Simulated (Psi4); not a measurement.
**C4H10S (isobutyl mercaptan): BHLYP/6-31G(d) (spherical functions)**

What is the energy change on altering one bond length of C4H10S (isobutyl mercaptan) at BHLYP/6-31G* (spherical functions)? 

The calculation is run with Psi4 1.11.

## Step 1: The system as given

The species is C4H10S (15 atoms), meant as a singlet with charge 0. SMILES: `CC(C)CS`. The shape is that of a PBE0-D4/def2-TZVP optimisation. This is one conformer, not always the lowest.

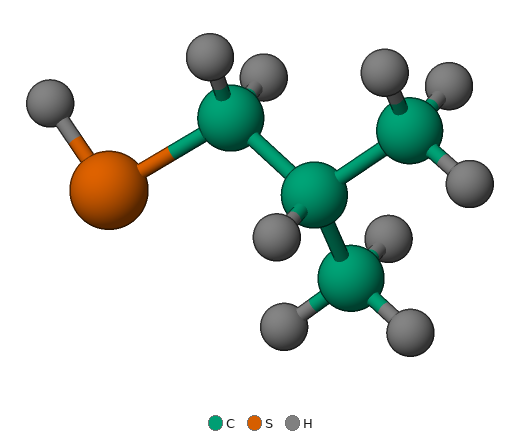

Viewed from a chosen angle; carbon teal, sulfur orange, hydrogen grey.

## Step 2: The energy at BHLYP/6-31G(d) (spherical functions)

File calc.py:

```python
import psi4

psi4.set_memory('1600 MB')
psi4.set_num_threads(1)
psi4.core.set_output_file('output.dat', False)

geom = psi4.geometry("""
0 1
C     -1.99555079    -1.27462027     1.65917954
C      0.43898338    -0.04289678     0.75154408
C      2.38842485    -2.03202250     0.03004665
C     -0.00415740     1.71681618    -1.48381295
S     -2.03788065     4.33635454    -0.58373640
H     -3.39961730     0.12207631     2.23724676
H     -2.83326638    -2.42092814     0.15457960
H     -1.63045570    -2.51446958     3.26903722
H      1.21509390     1.09660807     2.29998567
H      4.17157042    -1.17106328    -0.55671332
H      1.70169838    -3.20006222    -1.53275686
H      2.78167686    -3.28661168     1.62176296
H      1.79731852     2.47780889    -2.13935895
H     -0.87928957     0.66990791    -3.03584502
H     -1.85382133     5.61739988    -2.76353548
units bohr
symmetry c1
no_reorient
no_com
""")

psi4.set_options({
    'basis': '6-31G*',
    'puream': True,
    'e_convergence': 1e-09,
    'd_convergence': 1e-08,
    'scf_type': 'pk',
    'dft_radial_points': 99,
    'dft_spherical_points': 590,
})

result, w = psi4.energy('bhhlyp', return_wfn=True)
psi4.oeprop(w, 'WIBERG_LOWDIN_INDICES', 'QUADRUPOLE', 'MULLIKEN_CHARGES', title='BHHLYP')
print(f'bhhlyp energy: {result:.10f} Eh')
```

Launch:

```console
$ python calc.py
```

output.dat:

```text
[...]
  Running in c1 symmetry.
[...]
  Nuclear repulsion =  235.629546130053114
[...]
  Multiplicity = 1
[...]
  Nalpha       = 25
  Nbeta        = 25
[...]
    Number of basis functions: 94
[...]
   @RKS iter   1:  -556.28083138076374   -3.97356e-01   6.64525e-03 ADIIS/DIIS
[...]
   @RKS iter  11:  -556.50588245807398   -4.09273e-12   4.82863e-09 DIIS
[...]
    Orbital Energies [Eh]
    ---------------------
    Doubly Occupied:
       1A    -90.031242     2A    -10.612815     3A    -10.595992
       4A    -10.575879     5A    -10.570387     6A     -8.319415
       7A     -6.177051     8A     -6.174162     9A     -6.168937
      10A     -0.940475    11A     -0.855046    12A     -0.788175
      13A     -0.738689    14A     -0.649637    15A     -0.545430
      16A     -0.524655    17A     -0.502943    18A     -0.473738
      19A     -0.453130    20A     -0.441327    21A     -0.409700
      22A     -0.394018    23A     -0.391647    24A     -0.370522
      25A     -0.283260
[...]
  @RKS Final Energy:  -556.50588245807398
   => Energetics <=
    Nuclear Repulsion Energy =            235.6295461300531144
    One-Electron Energy =               -1229.3638995628539305
    Two-Electron Energy =                 463.6408230172200433
    DFT Exchange-Correlation Energy =     -26.4123520424931968
    Empirical Dispersion Energy =           0.0000000000000000
    VV10 Nonlocal Energy =                  0.0000000000000000
    Total Energy =                       -556.5058824580739838
[...]
 Multipole Moments:
 ------------------------------------------------------------------------------------
     Multipole            Electronic (a.u.)      Nuclear  (a.u.)        Total (a.u.)
 ------------------------------------------------------------------------------------
 L = 1.  Multiply by 2.5417464519 to convert [e a0] to [Debye]
 Dipole X            :         26.9845095          -26.5689824            0.4155271
 Dipole Y            :        -57.3370011           56.9759986           -0.3610025
 Dipole Z            :          3.6571537           -4.0436359           -0.3864822
 Magnitude           :                                                    0.6725727
 L = 2.  Multiply by 1.3450342976 to convert [e a0^2] to [Debye ang]
 Quadrupole XX       :       -216.9079292          184.9197361          -31.9881931
 Quadrupole XY       :        170.6787450         -169.5519178            1.1268271
[...]
  Mulliken Charges: (a.u.)
   Center  Symbol    Alpha    Beta     Spin     Total
       1     C     3.23811  3.23811  0.00000 -0.47622
       2     C     3.06122  3.06122  0.00000 -0.12244
       3     C     3.23532  3.23532  0.00000 -0.47065
       4     C     3.21414  3.21414  0.00000 -0.42828
       5     S     8.04013  8.04013  0.00000 -0.08026
       6     H     0.40914  0.40914  0.00000  0.18172
       7     H     0.42407  0.42407  0.00000  0.15186
       8     H     0.42163  0.42163  0.00000  0.15675
       9     H     0.41908  0.41908  0.00000  0.16183
      10     H     0.42187  0.42187  0.00000  0.15625
      11     H     0.42333  0.42333  0.00000  0.15333
[...]
```

On the terminal:

```text
bhhlyp energy: -556.5058824581 Eh
```

Run time: 22 s. Hardware: 1 thread of Intel Xeon 6975P-C (Granite Rapids), shared host; peak memory 0.89 GiB.

## Step 3: The distorted shape

File calc.py:

```python
import psi4

psi4.set_memory('1600 MB')
psi4.set_num_threads(1)
psi4.core.set_output_file('psi4.out', False)

m = psi4.geometry("""
0 1
C
C 1 1.521594
C 2 1.522477 1 110.89703
C 2 1.523606 1 112.12113 3 122.61412
S 4 1.818411 2 110.7103 1 63.22245
H 1 1.091738 2 112.00355 3 178.36156
H 1 1.09472 6 107.65769 2 -121.70345
H 1 1.092487 6 107.96502 7 -116.1536
H 2 1.2617 1 108.45937 6 59.58607
H 3 1.092869 2 111.59598 9 -58.93485
H 3 1.094548 10 107.90341 2 121.94072
H 3 1.092492 10 107.93406 11 116.02732
H 4 1.091461 2 109.74459 9 63.94022
H 4 1.093577 13 108.54688 2 -119.99476
H 5 1.341491 4 96.7205 13 53.45594
symmetry c1
no_reorient
no_com
""")

options = {'basis': '6-31G*', 'puream': True, 'e_convergence': 1e-09, 'd_convergence': 1e-08, 'scf_type': 'pk', 'dft_radial_points': 99, 'dft_spherical_points': 590}
psi4.set_options(options)

e, wfn = psi4.energy('BHHLYP', molecule=m, return_wfn=True)
psi4.oeprop(wfn, 'MAYER_INDICES', 'WIBERG_LOWDIN_INDICES', 'QUADRUPOLE')
print('E =', round(e, 9))
```

Launch:

```console
$ python calc.py
```

psi4.out:

```text
[...]
  Running in c1 symmetry.
[...]
  Nuclear repulsion =  234.894035354318277
[...]
  Multiplicity = 1
[...]
  Nalpha       = 25
  Nbeta        = 25
[...]
    Number of basis functions: 94
[...]
   @RKS iter   1:  -556.26404270031458   -4.58864e-01   6.67825e-03 ADIIS/DIIS
[...]
   @RKS iter  11:  -556.49264804688937   -2.72848e-12   4.87336e-09 DIIS
[...]
    Orbital Energies [Eh]
    ---------------------
    Doubly Occupied:
       1A    -90.031461     2A    -10.614455     3A    -10.613389
       4A    -10.577460     5A    -10.572102     6A     -8.319584
       7A     -6.177220     8A     -6.174341     9A     -6.169085
      10A     -0.938181    11A     -0.854921    12A     -0.789485
      13A     -0.739119    14A     -0.635318    15A     -0.542127
      16A     -0.525565    17A     -0.503492    18A     -0.473666
      19A     -0.454078    20A     -0.442157    21A     -0.410266
      22A     -0.395157    23A     -0.379385    24A     -0.367855
      25A     -0.283350
[...]
  @RKS Final Energy:  -556.49264804688937
   => Energetics <=
    Nuclear Repulsion Energy =            234.8940353543182766
    One-Electron Energy =               -1227.8961875309912557
    Two-Electron Energy =                 462.8939061659391427
    DFT Exchange-Correlation Energy =     -26.3844020361554570
    Empirical Dispersion Energy =           0.0000000000000000
    VV10 Nonlocal Energy =                  0.0000000000000000
    Total Energy =                       -556.4926480468893715
[...]
 Multipole Moments:
 ------------------------------------------------------------------------------------
     Multipole            Electronic (a.u.)      Nuclear  (a.u.)        Total (a.u.)
 ------------------------------------------------------------------------------------
 L = 1.  Multiply by 2.5417464519 to convert [e a0] to [Debye]
 Dipole X            :          1.7696527           -1.4992569            0.2703958
 Dipole Y            :          7.6619821           -8.2402785           -0.5782964
 Dipole Z            :          0.6396158           -0.3427031            0.2969126
 Magnitude           :                                                    0.7040580
 L = 2.  Multiply by 1.3450342976 to convert [e a0^2] to [Debye ang]
 Quadrupole XX       :       -121.7896652           92.4519129          -29.3377523
 Quadrupole XY       :       -130.1516961          131.3559220            1.2042259
[...]
```

Standard output:

```text
E = -556.492648047
```

It took 22 s on 1 thread of Intel Xeon 6975P-C (Granite Rapids), shared host; peak memory 0.89 GiB.

## Step 4: Results

At BHLYP/6-31G* (spherical functions):

```
                                                         quantity          value
                                        first shape: total energy  -556.50588 Eh
                                       first shape: dipole moment         1.71 D
                                         first shape: HOMO energy       -7.71 eV
                                         first shape: LUMO energy        2.17 eV
                                       first shape: HOMO–LUMO gap        9.88 eV
                                    distorted shape: total energy  -556.49265 Eh
                                   distorted shape: dipole moment         1.79 D
                                     distorted shape: HOMO energy       -7.71 eV
                                     distorted shape: LUMO energy        2.15 eV
                                   distorted shape: HOMO–LUMO gap        9.86 eV
energy change with the C2–H9 bond stretched from 1.097 to 1.262 Å       0.360 eV
```

What this shows: With the C2–H9 bond stretched from 1.097 to 1.262 Å the energy rises by 0.36 eV (34.7 kJ/mol). The first shape isn't relaxed at this level, so the change isn't measured from a minimum. Mulliken charges (first shape) run from -0.48 on C1 to +0.18 on H13; they depend strongly on the basis.
